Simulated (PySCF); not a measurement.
NMR shielding calculation, with input and output: C5H3F3O

The run: NMR shielding calculation of C5H3F3O, SMILES O=C(C1C=C1)C(F)(F)F. Method and program: GIAO PBE0/Sadlej pVTZ NMR shielding, non-relativistic, gas phase (PySCF 2.14.0).

The geometry comes from this level: GFN2-xTB. It belongs to a series of runs on one base structure; here: PBE0/Sadlej pVTZ. Figures and captions count atoms from 1; the log counts them from 0 in places.

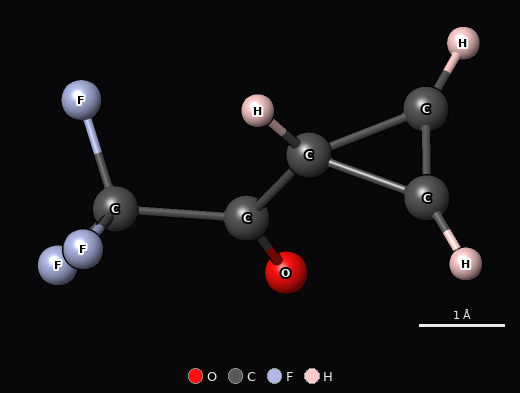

The input geometry (ball-and-stick view, seen at a tilt). Bond lengths as drawn: C–C 1.29 to 1.56 Å, C–F 1.33 to 1.34 Å, C–H 1.06 to 1.08 Å and C–O 1.20 Å.

Summary

- outcome: converged
- total energy: −566.567851 hartree
- HOMO: −7.96 eV
- LUMO: −1.68 eV
- dipole moment: 3.70 D
- isotropic shielding, O: −255.1 ppm
- isotropic shielding, C: −6.2 to 174.5 ppm
- isotropic shielding, F: 264.3 to 280.9 ppm
- isotropic shielding, H: 25.3 to 28.7 ppm
- hardware: 1 CPU thread, shared host
- wall time: 37 s
- peak memory: 0.87 GiB

Remarks

Settings chosen away from the usual ones: PBE0/Sadlej pVTZ.

Input
```
{"job": {"kind": "nmr", "xc": "PBE0", "basis": "Sadlej pVTZ", "pop": true}, "charge": 0, "multiplicity": 1}
O      0.957168    -1.485090    -0.479879
C      0.633003    -0.406136    -0.061634
C     -0.709291     0.171827    -0.059924
C     -1.671163    -0.273505    -1.156639
C     -1.891395    -0.789698     0.000184
C      1.693792     0.549420     0.564641
F      1.749692     1.711630    -0.109082
F      2.918170     0.034161     0.576402
F      1.372436     0.859861     1.832957
H     -0.802212     1.164671     0.365945
H     -1.850630    -0.124750    -2.190492
H     -2.398372    -1.413078     0.691494
```

The first line tells a small driver script what to run in PySCF; the rest is the geometry in Å.

Launched with:
```bash
OMP_NUM_THREADS=1 python <driver script> task.json out
```

Log
```
coarse grid: 11640 points
cycle   1  E = -566.3049580521  dE =  1.835e+00  |g| = 1.132e+00  |ddm| = 2.705e+01
cycle   2  E = -565.5403618471  dE =  7.646e-01  |g| = 2.341e+00  |ddm| = 5.623e+00
cycle   3  E = -566.5351200438  dE = -9.948e-01  |g| = 2.805e-01  |ddm| = 3.696e+00
cycle   4  E = -566.5476125737  dE = -1.249e-02  |g| = 1.301e-01  |ddm| = 9.900e-01
cycle   5  E = -566.5506603806  dE = -3.048e-03  |g| = 1.588e-02  |ddm| = 2.320e-01
cycle   6  E = -566.5507164527  dE = -5.607e-05  |g| = 5.619e-03  |ddm| = 1.047e-01
cycle   7  E = -566.5507229111  dE = -6.458e-06  |g| = 1.629e-03  |ddm| = 1.809e-02
final grid: 118176 points
cycle   8  E = -566.5678238268  dE = -2.534e-05  |g| = 1.169e-02  |ddm| = 3.816e-01
cycle   9  E = -566.5677422903  dE =  8.154e-05  |g| = 2.361e-02  |ddm| = 1.062e-01
cycle  10  E = -566.5678505551  dE = -1.083e-04  |g| = 1.798e-03  |ddm| = 4.459e-02
cycle  11  E = -566.5678512408  dE = -6.857e-07  |g| = 2.559e-04  |ddm| = 1.052e-02
cycle  12  E = -566.5678512490  dE = -8.196e-09  |g| = 1.300e-04  |ddm| = 1.150e-03
cycle  13  E = -566.5678512520  dE = -3.023e-09  |g| = 2.617e-05  |ddm| = 6.723e-04
cycle  14  E = -566.5678512521  dE = -1.332e-10  |g| = 7.893e-06  |ddm| = 1.020e-04
```

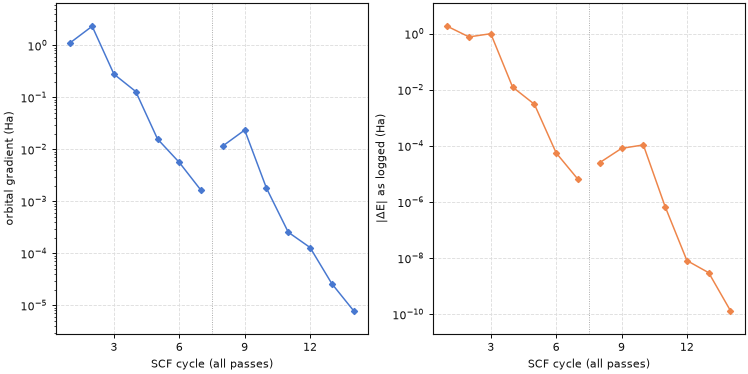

Convergence of the self-consistent field: orbital gradient and size of the energy change against the SCF cycle. The dotted line marks the change from a coarse to the final integration grid. The first 7 cycles use a coarse grid, the final grid takes over at cycle 8, and the field converges after 14 cycles in all.

```
converged SCF energy = -566.5678512521

GIAO shielding tensors (ppm)
atom      isotropic    diamagn.    paramagn.     s11        s22        s33       span
  0 O     -255.112     390.490    -645.602   -798.001   -372.721    405.385   1203.385
  1 C       -6.164     276.133    -282.297   -105.472     -2.297     89.277    194.749
  2 C      174.547     177.595      -3.048    122.297    143.428    257.917    135.620
  3 C       92.150     276.111    -183.962    -30.870    126.317    181.002    211.871
  4 C       92.211     276.042    -183.832    -30.885    126.401    181.117    212.002
  5 C       66.260     286.292    -220.032     50.460     57.583     90.736     40.276
  6 F      264.260     451.688    -187.428    180.835    261.422    350.523    169.688
  7 F      280.854     444.382    -163.528    204.281    289.765    348.516    144.235
  8 F      264.320     451.808    -187.488    180.765    261.422    350.774    170.009
  9 H       28.709      26.911       1.798     22.825     29.342     33.961     11.136
 10 H       25.309      41.101     -15.792     22.955     25.034     27.939      4.984
 11 H       25.306      41.039     -15.733     22.949     25.029     27.938      4.989
```

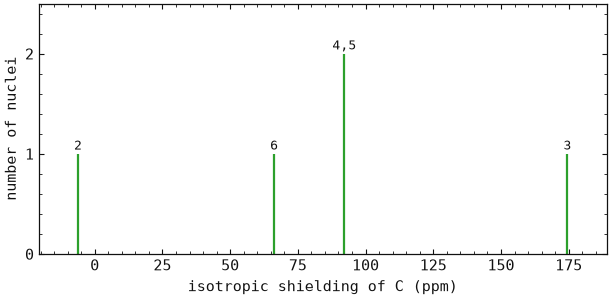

Isotropic shieldings of the carbon nuclei in this fixed geometry, labelled by atom number; shielding grows to the right, so chemical shift grows to the left. The least shielded is C2 (−6.2 ppm), the most shielded C3 (174.5 ppm).

Hardware: one thread of Arm Neoverse V2. The machine was shared with other jobs.
